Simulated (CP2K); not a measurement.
**Si2H3F2 (SMILES F[SiH](F)[SiH2]): PM3**

Aim: the energy difference between two shapes of Si2H3F2 at PM3, from 2 runs. The job is set up through an ASE script.

The calculation is run with CP2K 2026.2.

3 further runs of the same task are left out: 1 that didn't finish, 2 set aside as unsound or not needed.

**1. The structure to begin with**

The species is Si2H3F2 (7 atoms), meant as a doublet with charge 0. As SMILES, `F[SiH](F)[SiH2]`. The coordinates come from a GFN2-xTB relaxation. This is one conformer, not always the lowest.

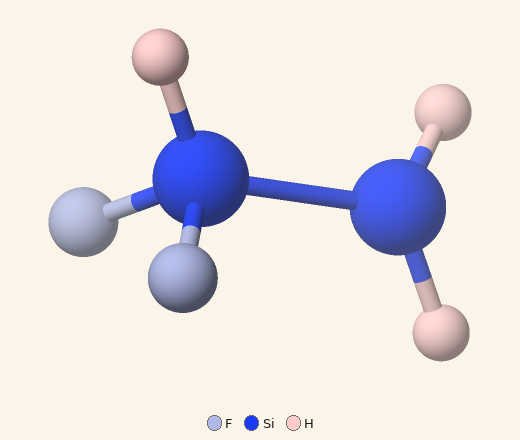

The structure, seen from a chosen angle (fluorine light blue, silicon blue, hydrogen pink).

**2. Energy and forces at PM3**

Input file molecule.xyz:

```xyz
7

F     -0.297850    -1.643140     1.216100
Si     0.579980    -0.565790     0.400480
F      1.205990    -1.540120    -0.712070
Si    -0.556760     1.068720    -0.674240
H      1.672310    -0.263300     1.304260
H     -1.020740     2.197800     0.132330
H     -1.582930     0.745830    -1.666860
```

Input file cp2k_ase.py:

```python
import numpy as np
from ase.io import read
from ase.calculators.cp2k import CP2K

atoms = read("molecule.xyz")
atoms.set_cell([15.3, 15.8, 15.0])
atoms.center()
inp = """
&FORCE_EVAL
  METHOD QUICKSTEP
  &DFT
    MULTIPLICITY 2
    UKS T
    &QS
      METHOD PM3
      EPS_DEFAULT 1.0E-10
      &SE
        &COULOMB
          CUTOFF [angstrom] 50
          RC_RANGE [angstrom] 0
        &END COULOMB
        &EXCHANGE
          CUTOFF [angstrom] 50
          RC_RANGE [angstrom] 0
        &END EXCHANGE
      &END SE
    &END QS
    &POISSON
      PERIODIC NONE
      POISSON_SOLVER ANALYTIC
    &END POISSON
    &SCF
      SCF_GUESS ATOMIC
      EPS_SCF 1.0E-06
      MAX_SCF 150
      ADDED_MOS 4
      &DIAGONALIZATION
        ALGORITHM STANDARD
      &END DIAGONALIZATION
      &MIXING
        METHOD DIRECT_P_MIXING
        ALPHA 0.4
      &END MIXING
    &END SCF
    # extra output
    &PRINT
      &MOMENTS
        PERIODIC F
        REFERENCE COM
        MAX_MOMENT 1
      &END MOMENTS
      &MO ON
        ENERGIES T
        OCCUPATION_NUMBERS T
        NDIGITS 6
        &EACH
          QS_SCF 0
        &END EACH
        ADD_LAST NUMERIC
      &END MO
      &HIRSHFELD OFF
      &END HIRSHFELD
    &END PRINT
  &END DFT
  &SUBSYS
  &END SUBSYS
&END FORCE_EVAL
"""
calculator = CP2K(command="cp2k.psmp -s", label="qs", inp=inp, basis_set=None, basis_set_file=None, potential_file=None, pseudo_potential=None, xc=None, cutoff=None, max_scf=None, charge=None, uks=False,
            force_eval_method=None, print_level="LOW", poisson_solver=None, stress_tensor=False)
atoms.calc = calculator
e = atoms.get_potential_energy()
f = atoms.get_forces()
print(f"energy = {e:.6f} eV")
print("forces (eV/angstrom):")
for s, v in zip(atoms.get_chemical_symbols(), f):
    print(f"{s:2s} {v[0]:10.5f} {v[1]:10.5f} {v[2]:10.5f}")
```

Run with:

```sh
$ OMP_NUM_THREADS=1 python cp2k_ase.py
```

Log:

```text
energy = -1073.370139 eV
forces (eV/angstrom):
F    -0.19763    0.27372   -0.15102
Si    0.30492   -2.45411    0.30716
F    -0.02148    0.04476   -0.11977
Si   -0.54634    1.32900   -0.50305
H     0.57347    0.82649    0.44198
H    -0.02611    0.18767    0.17053
H    -0.08682   -0.20754   -0.14583
```

qs.out:

```text
CP2K| version string:                                       CP2K version 2026.2
 CP2K| Input file name                                                    qs.inp

 GLOBAL| Basis set file name                                           BASIS_SET
 GLOBAL| Potential file name                                           POTENTIAL
 GLOBAL| Coordinate file name                                      __STD_INPUT__
 GLOBAL| Method name                                                        CP2K
 GLOBAL| Project name                                                         qs
 GLOBAL| Run type                                                   ENERGY_FORCE
 GLOBAL| FFT library                                                       FFTW3
 GLOBAL| Diagonalization library                                       ScaLAPACK
 GLOBAL| Global print level                                                  LOW
 GLOBAL| Total number of message passing processes                             1
 GLOBAL| Number of threads for this process                                    1
 GLOBAL| CPU model name                                                  UNKNOWN

 GENERATE|  Preliminary Number of Bonds generated:                             0
 GENERATE|  Achieved consistency in connectivity generation.

 *** WARNING in qs_kind_types.F:2264 :: Information provided in the input ***
 *** file regarding BASIS for KIND <F> will be ignored!                   ***

 *** WARNING in qs_kind_types.F:2264 :: Information provided in the input ***
 *** file regarding BASIS for KIND <Si> will be ignored!                  ***

 *** WARNING in qs_kind_types.F:2264 :: Information provided in the input ***
 *** file regarding BASIS for KIND <H> will be ignored!                   ***

                                   2008 - 2015

[... 59 lines left out ...]
  Step     Update method      Time    Convergence         Total energy    Change
[... 23 lines left out ...]
  *** SCF run converged in    21 steps ***
[... 6 lines left out ...]
  Total energy [eV]:                                        -1073.37013878510652
[... 2 lines left out ...]
  Heat of formation [kcal/mol]:                              -131.96572829258218
[... 25 lines left out ...]
 SE_DIPOLE| Dipole type                                             non-periodic
 SE_DIPOLE| Moment [a.u.]           0.09164024      -0.68395356      -0.13064655
 SE_DIPOLE| Moment [Debye]          0.23292623      -1.73843638      -0.33207038
 SE_DIPOLE| Derivative [a.u.]       0.00000000       0.00000000       0.00000000

 ENERGY| Total FORCE_EVAL ( QS ) energy [hartree]            -39.445628507662882

 -------------------------------------------------------------------------------
 -                                                                             -
 -                                T I M I N G                                  -
 -                                                                             -
 -------------------------------------------------------------------------------
 SUBROUTINE                       CALLS  ASD         SELF TIME        TOTAL TIME
                                MAXIMUM       AVERAGE  MAXIMUM  AVERAGE  MAXIMUM
 CP2K                                 1  1.0    0.030    0.030    0.078    0.078
 qs_forces                            1  2.0    0.000    0.000    0.039    0.039
 qs_energies                          1  3.0    0.000    0.000    0.037    0.037
 scf_env_do_scf                       1  4.0    0.000    0.000    0.036    0.036
 scf_env_do_scf_inner_loop           21  5.0    0.001    0.001    0.036    0.036
 qs_scf_new_mos                      21  6.0    0.000    0.000    0.026    0.026
 calculate_dm_sparse                 42  7.0    0.000    0.000    0.017    0.017
 cp_dbcsr_plus_fm_fm_t               42  8.0    0.000    0.000    0.016    0.016
 dbcsr_multiply_generic              42  9.0    0.001    0.001    0.012    0.012
 rebuild_ks_matrix                   22  6.9    0.000    0.000    0.008    0.008
 build_se_fock_matrix                22  7.9    0.000    0.000    0.008    0.008
 qs_ks_update_qs_env                 21  6.0    0.000    0.000    0.007    0.007
 make_m2s                            84 10.0    0.000    0.000    0.007    0.007
 build_fock_matrix_coulomb           22  8.9    0.001    0.001    0.006    0.006
 read_input                           1  2.0    0.004    0.004    0.006    0.006
 -------------------------------------------------------------------------------

 -------------------------------------------------------------------------------
```

Run time: 0.68 s. Hardware: 1 thread of Arm Neoverse V2, shared host.

**3. The distorted shape, same level**

Input file molecule.xyz:

```xyz
7

F     -0.323217    -1.700847     1.198378
Si     0.573909    -0.572655     0.413163
F      1.229823    -1.581571    -0.708636
Si    -0.572701     1.042113    -0.686767
H      1.672216    -0.270411     1.315404
H     -0.999463     2.198405     0.134437
H     -1.595699     0.753800    -1.690477
```

Input file job.py:

```python
import numpy as np
from ase.io import read
from ase.calculators.cp2k import CP2K

atoms = read("molecule.xyz")
atoms.set_cell([15.3, 15.9, 15.0])
atoms.center()
template = """
&FORCE_EVAL
   METHOD QUICKSTEP
   &DFT
      CHARGE 0
      MULTIPLICITY 2
      SPIN_POLARIZED T
      # Quickstep
      &QS
         METHOD PM3
         EPS_DEFAULT 1.0E-10
         &SE
            &COULOMB
               CUTOFF [angstrom] 50
               RC_RANGE [angstrom] 0
            &END COULOMB
            &EXCHANGE
               CUTOFF [angstrom] 50
               RC_RANGE [angstrom] 0
            &END EXCHANGE
         &END SE
      &END QS
      &POISSON
         PERIODIC NONE
         POISSON_SOLVER ANALYTIC
      &END POISSON
      # SCF settings
      &SCF
         SCF_GUESS ATOMIC
         EPS_SCF 1.0E-06
         MAX_SCF 150
         ADDED_MOS 4
         &DIAGONALIZATION
            ALGORITHM STANDARD
         &END DIAGONALIZATION
         &MIXING
            METHOD DIRECT_P_MIXING
            ALPHA 0.4
         &END MIXING
      &END SCF
      # extra output
      &PRINT
         &MOMENTS
            PERIODIC F
            REFERENCE COM
            MAX_MOMENT 1
         &END MOMENTS
         &MO ON
            ENERGIES T
            OCCUPATION_NUMBERS T
            NDIGITS 6
            &EACH
               QS_SCF 0
            &END EACH
            ADD_LAST NUMERIC
         &END MO
         &HIRSHFELD OFF
         &END HIRSHFELD
      &END PRINT
   &END DFT
   # atoms, cell and kinds
   &SUBSYS
   &END SUBSYS
&END FORCE_EVAL
"""
calc = CP2K(command="cp2k.psmp -s", label="gas", inp=template, basis_set=None, basis_set_file=None, potential_file=None, pseudo_potential=None, xc=None, cutoff=None, max_scf=None, charge=None, uks=False,
            force_eval_method=None, print_level="LOW", poisson_solver=None, stress_tensor=False)
atoms.calc = calc
print("E / eV:", round(atoms.get_potential_energy(), 6))
forces = atoms.get_forces()
print(np.array2string(forces, precision=5, suppress_small=True))
print("largest force / (eV/A): %.4f" % np.linalg.norm(forces, axis=1).max())
```

Run with:

```sh
$ OMP_NUM_THREADS=1 python job.py
```

Log:

```text
E / eV: -1073.310888
[[ 0.405    1.03542 -0.52555]
 [ 0.25318 -3.93758 -0.18749]
 [-0.49531  0.87273  0.71583]
 [-0.51208  1.48162 -0.35195]
 [ 0.43806  0.76093  0.4399 ]
 [ 0.01537  0.01657  0.0377 ]
 [-0.10421 -0.22969 -0.12845]]
largest force / (eV/A): 3.9502
```

gas.out:

```text
CP2K| version string:                                       CP2K version 2026.2
 CP2K| Input file name                                                   gas.inp

 GLOBAL| Basis set file name                                           BASIS_SET
 GLOBAL| Potential file name                                           POTENTIAL
 GLOBAL| Coordinate file name                                      __STD_INPUT__
 GLOBAL| Method name                                                        CP2K
 GLOBAL| Project name                                                        gas
 GLOBAL| Run type                                                   ENERGY_FORCE
 GLOBAL| FFT library                                                       FFTW3
 GLOBAL| Diagonalization library                                       ScaLAPACK
 GLOBAL| Global print level                                                  LOW
 GLOBAL| Total number of message passing processes                             1
 GLOBAL| Number of threads for this process                                    1
 GLOBAL| CPU model name                                                  UNKNOWN

 GENERATE|  Preliminary Number of Bonds generated:                             0
 GENERATE|  Achieved consistency in connectivity generation.

 *** WARNING in qs_kind_types.F:2264 :: Information provided in the input ***
 *** file regarding BASIS for KIND <F> will be ignored!                   ***

 *** WARNING in qs_kind_types.F:2264 :: Information provided in the input ***
 *** file regarding BASIS for KIND <Si> will be ignored!                  ***

 *** WARNING in qs_kind_types.F:2264 :: Information provided in the input ***
 *** file regarding BASIS for KIND <H> will be ignored!                   ***

                                   2008 - 2015

[... 59 lines left out ...]
  Step     Update method      Time    Convergence         Total energy    Change
[... 24 lines left out ...]
  *** SCF run converged in    22 steps ***
[... 6 lines left out ...]
  Total energy [eV]:                                        -1073.31088833788408
[... 2 lines left out ...]
  Heat of formation [kcal/mol]:                              -130.59938041209210
[... 25 lines left out ...]
 SE_DIPOLE| Dipole type                                             non-periodic
 SE_DIPOLE| Moment [a.u.]           0.11562368      -0.79762543      -0.16007990
 SE_DIPOLE| Moment [Debye]          0.29388605      -2.02736144      -0.40688248
 SE_DIPOLE| Derivative [a.u.]       0.00000000       0.00000000       0.00000000

 ENERGY| Total FORCE_EVAL ( QS ) energy [hartree]            -39.443451093696680

 -------------------------------------------------------------------------------
 -                                                                             -
 -                                T I M I N G                                  -
 -                                                                             -
 -------------------------------------------------------------------------------
 SUBROUTINE                       CALLS  ASD         SELF TIME        TOTAL TIME
                                MAXIMUM       AVERAGE  MAXIMUM  AVERAGE  MAXIMUM
 CP2K                                 1  1.0    0.031    0.031    0.080    0.080
 qs_forces                            1  2.0    0.000    0.000    0.041    0.041
 qs_energies                          1  3.0    0.000    0.000    0.039    0.039
 scf_env_do_scf                       1  4.0    0.000    0.000    0.038    0.038
 scf_env_do_scf_inner_loop           22  5.0    0.001    0.001    0.038    0.038
 qs_scf_new_mos                      22  6.0    0.000    0.000    0.028    0.028
 calculate_dm_sparse                 44  7.0    0.000    0.000    0.018    0.018
 cp_dbcsr_plus_fm_fm_t               44  8.0    0.000    0.000    0.017    0.017
 dbcsr_multiply_generic              44  9.0    0.001    0.001    0.013    0.013
 rebuild_ks_matrix                   23  6.9    0.000    0.000    0.008    0.008
 build_se_fock_matrix                23  7.9    0.000    0.000    0.008    0.008
 qs_ks_update_qs_env                 22  6.0    0.000    0.000    0.008    0.008
 make_m2s                            88 10.0    0.000    0.000    0.007    0.007
 build_fock_matrix_coulomb           23  8.9    0.001    0.001    0.006    0.006
 read_input                           1  2.0    0.004    0.004    0.006    0.006
 -------------------------------------------------------------------------------

 -------------------------------------------------------------------------------
```

Wall time 0.68 s (1 thread of Arm Neoverse V2, shared host).

**4. Summary of results**

Level: PM3.

| quantity | value |
| --- | --- |
| first shape: total energy | -39.44563 Eh |
| first shape: dipole moment | 1.79 D |
| first shape: HOMO energy (highest over α and β) | -8.43 eV |
| first shape: LUMO energy (lowest over α and β) | -1.95 eV |
| first shape: heat of formation | -132.0 kcal/mol |
| distorted shape: total energy | -39.44345 Eh |
| distorted shape: dipole moment | 2.09 D |
| distorted shape: HOMO energy (highest over α and β) | -8.44 eV |
| distorted shape: LUMO energy (lowest over α and β) | -1.98 eV |
| distorted shape: heat of formation | -130.6 kcal/mol |
| energy change with the atoms displaced | 0.059 eV |

**Reading.** With the atoms displaced the energy rises by 0.06 eV (5.7 kJ/mol). The first shape isn't relaxed at this level, so the change isn't measured from a minimum.
